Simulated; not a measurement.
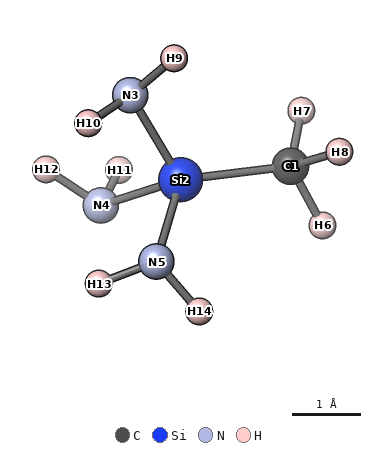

This is the input geometry for a relaxation of CH9N3Si (coarse preliminary run). A ball-and-stick model, seen at a tilt.

The start comes from a force field.

The calculation used RKS PBE-D4/def2-SVP.

The input:
```yaml
crystal:
  periodic: [false, false, false]
  atoms:
    - {symbol: C, position_ang: [-1.317900, 0.954100, -0.523100]}
    - {symbol: Si, position_ang: [0.005900, -0.021800, 0.002400]}
    - {symbol: N, position_ang: [0.355600, -0.073000, 1.605900]}
    - {symbol: N, position_ang: [0.042600, -1.642300, -0.296300]}
    - {symbol: N, position_ang: [1.530200, 0.290200, -0.608800]}
    - {symbol: H, position_ang: [-1.516600, 0.968800, -1.620100]}
    - {symbol: H, position_ang: [-2.285400, 0.695700, -0.070900]}
    - {symbol: H, position_ang: [-1.184500, 2.072500, -0.290200]}
    - {symbol: H, position_ang: [0.193800, 0.849800, 2.076400]}
    - {symbol: H, position_ang: [1.406900, -0.131500, 1.680300]}
    - {symbol: H, position_ang: [-1.005900, -1.971300, -0.218100]}
    - {symbol: H, position_ang: [0.424000, -2.077400, 0.536800]}
    - {symbol: H, position_ang: [1.921600, -0.587100, -0.715500]}
    - {symbol: H, position_ang: [1.416800, 0.644200, -1.530100]}
basis:
  gaussian: {orbitals: def2-SVP}
hamiltonian: {xc: pbe, dispersion: d4}
relax: {f_tol: 0.03, max_steps: 200}
```

**What does the optimiser find from here?**

After 16 accepted moves (17 points after the start) the energy has fallen by 239.0 kJ/mol. The largest force component goes from 5.6 to 0.015 eV/Å. The line search rejected the trial step at point 10 of the run, counted from 0. The largest moves after the best rigid fit, 1.12 Å, are those of H13 and H14. By element the largest moves are H 1.12 Å, N 0.66 Å, Si 0.17 Å, C 0.05 Å. Some distances before and after: C1–Si2 1.727 → 1.890 Å, Si2–N3 1.642 → 1.752 Å, Si2–N4 1.648 → 1.753 Å, N4–H11 1.102 → 1.023 Å. Bond angles that change, for instance: N3–Si2–N4 98.1° → 122.4°, C1–Si2–N4 121.2° → 105.1°, Si2–N5–H13 103.9° → 118.6°. The run took about 100 core-seconds on a shared host.

Step by step:

```json
{"step": "0", "E − E(0), kJ/mol": "0.00", "largest force component, eV/Å": "5.6210", "note": ""}
{"step": "1", "E − E(0), kJ/mol": "-167.73", "largest force component, eV/Å": "1.9680", "note": ""}
{"step": "2", "E − E(0), kJ/mol": "-204.90", "largest force component, eV/Å": "0.6793", "note": ""}
{"step": "3", "E − E(0), kJ/mol": "-213.46", "largest force component, eV/Å": "0.4508", "note": ""}
{"step": "4", "E − E(0), kJ/mol": "-214.91", "largest force component, eV/Å": "0.4888", "note": ""}
{"step": "5", "E − E(0), kJ/mol": "-220.79", "largest force component, eV/Å": "0.2037", "note": ""}
{"step": "6", "E − E(0), kJ/mol": "-225.09", "largest force component, eV/Å": "0.2223", "note": ""}
{"step": "7", "E − E(0), kJ/mol": "-227.03", "largest force component, eV/Å": "0.9817", "note": ""}
{"step": "8", "E − E(0), kJ/mol": "-232.55", "largest force component, eV/Å": "0.2162", "note": ""}
{"step": "9", "E − E(0), kJ/mol": "-233.91", "largest force component, eV/Å": "0.1649", "note": ""}
{"step": "10", "E − E(0), kJ/mol": "-232.50", "largest force component, eV/Å": "0.4147", "note": "rejected"}
{"step": "11", "E − E(0), kJ/mol": "-235.07", "largest force component, eV/Å": "0.0907", "note": ""}
{"step": "12", "E − E(0), kJ/mol": "-235.47", "largest force component, eV/Å": "0.1176", "note": ""}
{"step": "13", "E − E(0), kJ/mol": "-236.22", "largest force component, eV/Å": "0.4135", "note": ""}
{"step": "14", "E − E(0), kJ/mol": "-237.01", "largest force component, eV/Å": "0.3896", "note": ""}
{"step": "15", "E − E(0), kJ/mol": "-238.75", "largest force component, eV/Å": "0.1544", "note": ""}
{"step": "16", "E − E(0), kJ/mol": "-239.02", "largest force component, eV/Å": "0.0431", "note": ""}
{"step": "17", "E − E(0), kJ/mol": "-239.04", "largest force component, eV/Å": "0.0148", "note": ""}
```

Final geometry:

```xyz
14

C    -1.3415    0.9144   -0.5272
Si    0.1621   -0.0860    0.0303
N     0.5729    0.5545    1.6087
N    -0.2888   -1.7616   -0.2160
N     1.6626    0.0410   -0.8443
H    -1.6252    0.6536   -1.5666
H    -2.2268    0.7233    0.1166
H    -1.1300    2.0020   -0.4874
H    -0.1878    0.7935    2.2496
H     1.3374    0.1124    2.1264
H    -1.2389   -2.0501    0.0297
H     0.3773   -2.4856    0.0676
H     1.7126   -0.3468   -1.7883
H     2.2011    0.9063   -0.7704
```

After the run, drawn alike:

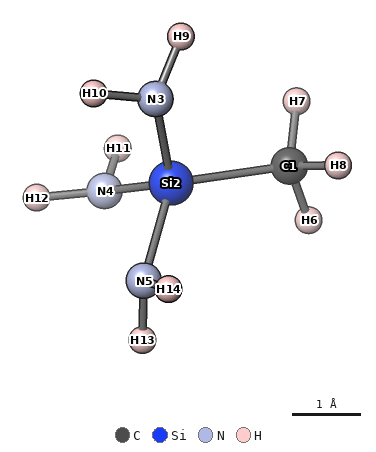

Hardware used: 4 threads of Intel Xeon at 2.8 GHz. The machine was shared, and the program was a development build.
